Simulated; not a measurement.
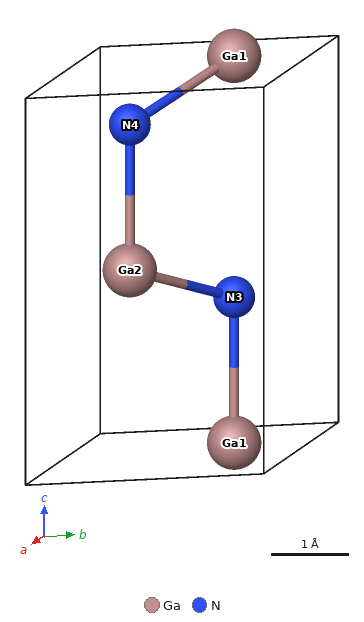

*The structure as given in the input (ball-and-stick view of the cell of the calculation, seen slightly off an axis; atoms are numbered from 1 in the order of the input).*

# Run report: GaN, single-point calculation

GaN (P6₃mc, 4 atoms in the cell), computed with DFT PBE0, scalar-relativistic, plane waves, PAW, no spin polarisation.

The structure was built on a prototype by a generator; it need not be a known phase. Figures and captions count atoms from 1; the log counts them from 0 in places.

**Input file**
```yaml
crystal:
  lattice:
    - [3.1825751771, 0.0, 0.0]
    - [-1.5912875885, 2.7561909528, 0.0]
    - [0.0, 0.0, 5.1853899139]
  atoms:
    - { symbol: Ga, position: [0.3333333333, 0.6666666667, 0.0016924057] }
    - { symbol: Ga, position: [0.6666666667, 0.3333333333, 0.5016924057] }
    - { symbol: "N", position: [0.3333333333, 0.6666666667, 0.3783075943] }
    - { symbol: "N", position: [0.6666666667, 0.3333333333, 0.8783075943] }
basis:
  ecutwfc: 420
kpoints:
  mp_grid: { grid: [6, 6, 4] }
  band_path:
    path:
      - [0.0, 0.0, 0.0]
      - [0.5, 0.0, 0.0]
      - [0.3333333333, 0.3333333333, 0.0]
      - [0.0, 0.0, 0.5]
      - [0.5, 0.0, 0.5]
      - [0.3333333333, 0.3333333333, 0.5]
    npoints: 1
hamiltonian:
  xc: pbe0
scf:
  occupations: { method: fixed }
  n_extra_bands: 5
output:
  eigenvalues: true
```

Launch command:
```bash
dft run input.yaml --threads 2 --pin off --max-ram 5120MiB --backend cpu --events-out ev --progress --plain --runs-dir out
```

**What the program printed**
```
scf.n_extra_bands = 5 over 18 filled bands (N_el = 36.0): the run solves 23 bands
Engine: dft, x86_64-unknown-linux-gnu
Pseudopotentials: kind: paw
Pseudopotential: Ga, paw, valence charge 13, recommended cutoff 420 eV (normal), Ga.paw
Pseudopotential: N, paw, valence charge 5, recommended cutoff 420 eV (normal), N.paw
Functional definition: PBE0
  parameter a = 0.25
  parameter kappa = 0.804
  parameter beta = 0.06672455060314922
  exchange = (1 - a)*pbe_x(kappa = kappa, mu = beta*pi^2/3) + a*exact_x
  correlation = pbe_c(beta = beta)
davidson cushion auto → on  (no smearing: the cushion is to keep the highest requested band from converging to the state above it; pin scf.eigensolver.cushion to override)
Crystal: 4 atoms, lattice volume = 45.485 Å³
Basis set: ecut = 420 eV, 893 PW (Γ)
Bands: 23, of which v1, the nominal top of the filled ones, is band 18 counted from 1 (17 counted from 0)
Symmetry: 12 space group operations
Space group: P63mc (ITA 186), of the structure as read, at distance tolerance 3.6e-5 Å
k-points: 21 of 144 (time reversal used)
Non-local potential: Ga, projectors of the file, l = 0: 2, l = 1: 2, l = 2: 3, l = 3: 1
Non-local potential: N, projectors of the file, l = 0: 2, l = 1: 2, l = 2: 1
PAW form: soft (Blöchl's): semilocal exchange-correlation on the pseudo side does not see the compensation charge
PAW frozen core: Ga, regenerated for the run's functional, and the local potential with it (the file was generated under x = pbe(κ = 0.804, μ = 0.2195149727645171), c = pbe(β = 0.06672455060314922))
PAW frozen core: N, regenerated for the run's functional, and the local potential with it (the file was generated under x = pbe(κ = 0.804, μ = 0.2195149727645171), c = pbe(β = 0.06672455060314922))
PAW one-centre angular grid: Ga, 590 points (default); XC on 64 Gauss nodes
PAW one-centre angular grid: N, 110 points (default); XC on 64 Gauss nodes
Initial density: superposition of atomic densities (neutral atoms: chi_scale 0, normalization atom), corrected by the library's trained network
Initial wavefunctions: pseudopotential atomic-orbital guess
Functional: x = pbe(κ = 0.804, μ = 0.2195149727645171), c = pbe(β = 0.06672455060314922), warm-up for x = 0.75 pbe(κ = 0.804, μ = 0.2195149727645171) + 0.25 exact, c = pbe(β = 0.06672455060314922)
SCF iter   1: F=—  HF=-8335.809873 eV  |F-HF|=—  |Δ(HF+E_count)|=         —  Δρ=8.89e-4  dr2=2.07e-4  ethr=1.77e-3  ⟨swp⟩=2.0  Hψ=3301  notcnv=0
preconditioner: auto → none  [insulator: Δε(μ)=1.925 eV  Ē_g=17.244 eV  n_scr=22 (ndim 8)  ℏωp=33.0 eV  f_vac=0.009]
SCF iter   2: F=-8335.810259 eV  HF=-8335.810191 eV  |F-HF|=6.78e-5  |Δ(HF+E_count)|=   3.18e-4  Δρ=4.42e-4  dr2=5.37e-5  ethr=5.75e-7  ⟨swp⟩=5.0  Hψ=1854  notcnv=0  defer=2
SCF 1 stopped early in 2 iterations: F = -8335.810259 eV  dr2 = 5.37e-5
  greatest PAW one-centre occupation: 0.995 electrons in one spin orbital (limit 2), on the Ga atom at site 1 (counted from 0), in its partial waves of l = 2
Initial density: handed on by an earlier stage of this run
Initial wavefunctions: those handed on with the density
Functional: x = 0.75 pbe(κ = 0.804, μ = 0.2195149727645171) + 0.25 exact, c = pbe(β = 0.06672455060314922)
Frozen-core exchange: fock
SCF iter   1: F=—  HF=-8337.032182 eV  |F-HF|=—  |Δ(HF+E_count)|=         —  Δρ=1.65e-2  dr2=4.87e-2  ethr=1.49e-6  ⟨swp⟩=7.4  Hψ=2617  notcnv=0
preconditioner: auto → none  [insulator: Δε(μ)=3.809 eV  Ē_g=21.150 eV  n_scr=22 (ndim 8)  ℏωp=33.0 eV  f_vac=0.009]
SCF iter   2: F=—  HF=-8337.009962 eV  |F-HF|=—  |Δ(HF+E_count)|=   2.22e-2  Δρ=4.25e-3  dr2=6.31e-3  ethr=1.49e-6  ⟨swp⟩=4.0  Hψ=2036  notcnv=0
SCF iter   3: F=—  HF=-8337.030350 eV  |F-HF|=—  |Δ(HF+E_count)|=   2.04e-2  Δρ=4.41e-3  dr2=3.49e-3  ethr=1.49e-6  ⟨swp⟩=4.0  Hψ=2026  notcnv=0
SCF iter   4: F=—  HF=-8337.029808 eV  |F-HF|=—  |Δ(HF+E_count)|=   5.42e-4  Δρ=1.46e-3  dr2=3.76e-4  ethr=1.49e-6  ⟨swp⟩=3.0  Hψ=1525  notcnv=0
SCF iter   5: F=—  HF=-8337.030261 eV  |F-HF|=—  |Δ(HF+E_count)|=   4.53e-4  Δρ=6.12e-4  dr2=1.14e-4  ethr=9.09e-7  ⟨swp⟩=3.3  Hψ=1180  notcnv=0
iter 6 solved again at ethr=2.31e-8 eV; its pass at ethr=2.96e-7 eV (dr2=8.31e-6 eV) is discarded
SCF iter   6: F=-8337.030222 eV  HF=-8337.030229 eV  |F-HF|=6.87e-6  |Δ(HF+E_count)|=   3.28e-5  Δρ=1.29e-4  dr2=1.56e-5  ethr=2.31e-8  ⟨swp⟩=2.0  Hψ=2582  notcnv=0
SCF 2 stopped early in 6 iterations: F = -8337.030222 eV  dr2 = 1.56e-5
  greatest PAW one-centre occupation: 0.996 electrons in one spin orbital (limit 2), on the Ga atom at site 1 (counted from 0), in its partial waves of l = 2
hybrid outer 1: dexx = +2.266e-2 eV, tail = 8.05e-5 eV
Frozen-core exchange: fock
SCF iter   1: F=—  HF=-8337.029679 eV  |F-HF|=—  |Δ(HF+E_count)|=         —  Δρ=4.00e-5  dr2=7.97e-7  ethr=1.12e-6  ⟨swp⟩=3.1  Hψ=1176  notcnv=0
preconditioner: auto → none  [insulator: Δε(μ)=3.888 eV  Ē_g=21.001 eV  n_scr=22 (ndim 8)  ℏωp=33.0 eV  f_vac=0.012]
SCF iter   2: F=—  HF=-8337.029682 eV  |F-HF|=—  |Δ(HF+E_count)|=   2.85e-6  Δρ=2.44e-5  dr2=2.39e-7  ethr=1.60e-9  ⟨swp⟩=4.4  Hψ=1996  notcnv=0
iter 3 solved again at ethr=8.70e-12 eV; its pass at ethr=5.18e-10 eV (dr2=3.13e-9 eV) is discarded
SCF iter   3: F=-8337.029682 eV  HF=-8337.029682 eV  |F-HF|=7.51e-9  |Δ(HF+E_count)|=   6.03e-8  Δρ=4.90e-6  dr2=1.40e-8  ethr=8.70e-12  ⟨swp⟩=4.0  Hψ=2679  notcnv=0
SCF 3 converged in 3 iterations: F = -8337.029682 eV  dr2 = 1.40e-8
  greatest PAW one-centre occupation: 0.996 electrons in one spin orbital (limit 2), on the Ga atom at site 0 (counted from 0), in its partial waves of l = 2
```

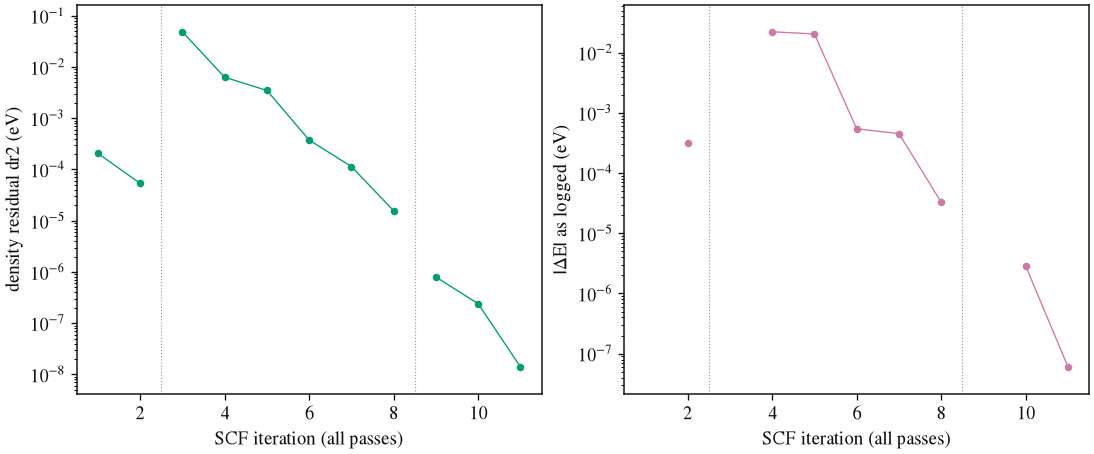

*Convergence of the self-consistent field: density residual dr2 and size of the energy change against the SCF iteration. The run starts with a semilocal functional; after that each stretch between dotted lines is one SCF of the hybrid functional between two exact rebuilds of the exchange operator by the outer loop. Early passes are stopped at a loose threshold.*

The passes take 2, 6 and 3 iterations.

```
hybrid outer 2: dexx = +1.289e-6 eV, tail = 6.28e-8 eV, Δε = 4.03e-3 eV (about 1.43e-4 eV left of the loop's levels)
the search or the solves at the SCF's close seem to have found levels that the self-consistency loop had missed (the run counts 1). By its estimate they hold under 1e-12 electrons; where the run keeps them, the occupations were computed again with them
NSCF: frozen V_eff on 6 k-points
hybrid SCF converged: 2 outer / 9 inner (+2 warm-up), last move |dexx| = 1.29e-6 eV, tail = 6.28e-8 eV
Stability not checked: this state was not tested for a lower state beside it, because the functional holds exact exchange (a hybrid, or Hartree-Fock), whose exchange loop this test does not read (fock_operator; see scf.lower_state_search)
Free energy (F): -8337.029682 eV
Frozen-core exchange: fock
Harris-Foulkes:  -8337.029682 eV  (|F-HF|=7.51e-9)
Internal energy: -8337.029682 eV  (E = F + TS)
E sigma→0 (E₀):  -8337.029682 eV
Fermi energy:    8.557938 eV
--- Per-component energies (eV) ---
  E_band       = -105.029328
  E_kinetic    = 494.019941
  E_local      = -3904.538493  (includes V_loc(G=0)·N_el)
  E_nonlocal   = 950.506043
  E_hartree    = 1804.532297
  E_xc         = -198.430301
  E_vxc        = -206.914709  (∫ρ·V_xc dr)
  E_exx        = -139.025658  (= α·E_x^exact, valence–valence)
  E_paw        = -4166.003136  (= ΣΔE_a)
  E_vpaw       = -769.116230  (= ΣTr[D̂ρ^β])
  E_aug_tail   = 0.000119  (compensation charges beyond the density's cutoff)
  E_ewald      = -3178.170321
  E_core_change = 0.079827  (= ΣΔE_core)
  E_smearing   = -0.000000  (= −TS)
  E_closure    = -0.000000  (closes the sum)
  Σ components = -8337.029682   (vs F -8337.029682, Δ=0.00e0)
--- Band table (eV; the first three rows and the last of 21) ---
  k-point 0: bands = ["-9.0135", "-8.4322", "-7.1716", "-7.1549", "-7.1549", "-7.0951", "-7.0951", "-6.9007", "-6.9007", "-6.8117", "-6.8117", "-5.1141", "0.9127", "7.4262", "7.4262", "8.5264", "8.5579", "8.5579", "12.4467", "15.0050", "20.2948", "20.8142", "20.8142"]
  k-point 1: bands = ["-8.8564", "-8.4501", "-7.1507", "-7.1507", "-7.1082", "-7.1082", "-7.0774", "-6.8835", "-6.8835", "-6.8208", "-6.8208", "-5.7189", "2.0196", "6.9726", "7.5829", "7.5829", "8.3823", "8.3823", "13.6738", "15.1186", "19.8401", "20.4670", "20.8926"]
  k-point 2: bands = ["-8.5754", "-8.5754", "-7.1337", "-7.1337", "-7.1337", "-7.1337", "-6.8483", "-6.8483", "-6.8483", "-6.8483", "-6.6288", "-6.6288", "4.3908", "4.3908", "7.9740", "7.9740", "7.9740", "7.9740", "14.9763", "14.9763", "19.4046", "19.4046", "21.3413"]
  k-point 20: bands = ["-8.3161", "-8.3161", "-7.0337", "-7.0337", "-7.0218", "-7.0218", "-6.8854", "-6.8854", "-6.8646", "-6.8646", "-4.5877", "-4.5877", "1.9211", "1.9211", "3.9868", "3.9868", "6.9573", "6.9573", "17.2006", "17.2006", "18.0253", "18.0253", "20.2733"]
```

**Summary**

```tsv
quantity	value
outcome	converged
space group (tolerance 0.01 Å)	P6₃mc (186)
electrons treated	36
free energy	−8337.0297 eV
Fermi energy	8.558 eV
gap on the k-point mesh	3.89 eV
gap on the band path	3.89 eV
hardware	2 threads of Intel Xeon @ 2.50GHz (Skylake/Cascade Lake), 189 GiB of memory available, shared host
wall time	2.2 min (CPU time 3.7 min)
peak memory	1.3 GiB
```
